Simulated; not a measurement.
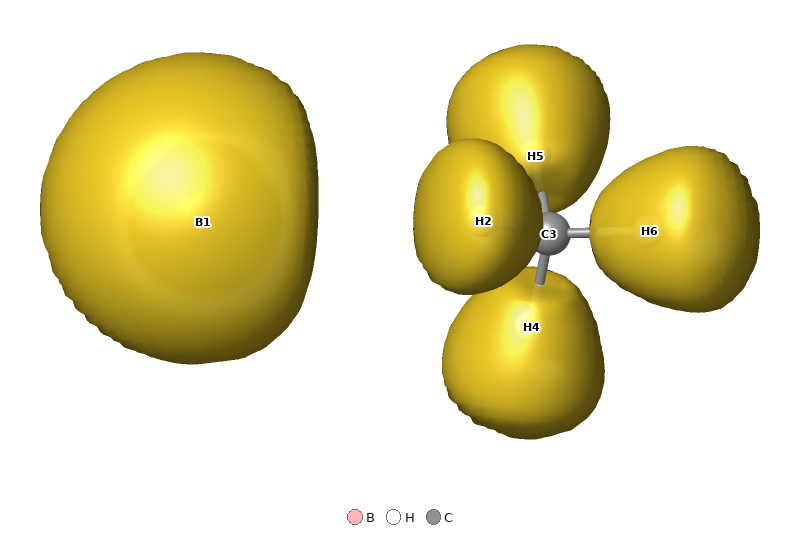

The picture shows: BH···CH4. Isosurface of the ELF at 0.85 (yellow), seen from one side. Core shells and regions of very low density are left out.

Theory: RKS B3LYP/def2-mTZVP.

```xyz
7

B    -1.5251    0.0050    0.1147
H     1.2262    0.2300    0.9949
C     2.0858    0.0662    0.3432
H     2.0542   -0.9439   -0.0635
H     2.0727    0.7888   -0.4726
H     2.9992    0.1932    0.9234
H    -1.1620   -0.3395   -1.0053
```

> Where are the electrons localised?

The ELF exceeds this value in five regions around hydrogen nuclei and one lobe on B, pointing away from the bonds (lone pairs).

Values along some short contacts:
B1···H2 (2.90 Å): the ELF dips to about 0 between them: a non-bonded, intermolecular contact. C–H (1.09 Å): the ELF climbs to about 1 towards the hydrogen, as it does in any bond to H; a covalent bond by its length.

The B3LYP/def2-mTZVP relaxation behind this (7 atoms in its input) took 13 s of wall time on one thread of Arm Neoverse V1, with a peak memory of 0.1 GiB. The host was shared, so the time is rough. The program was a development build.
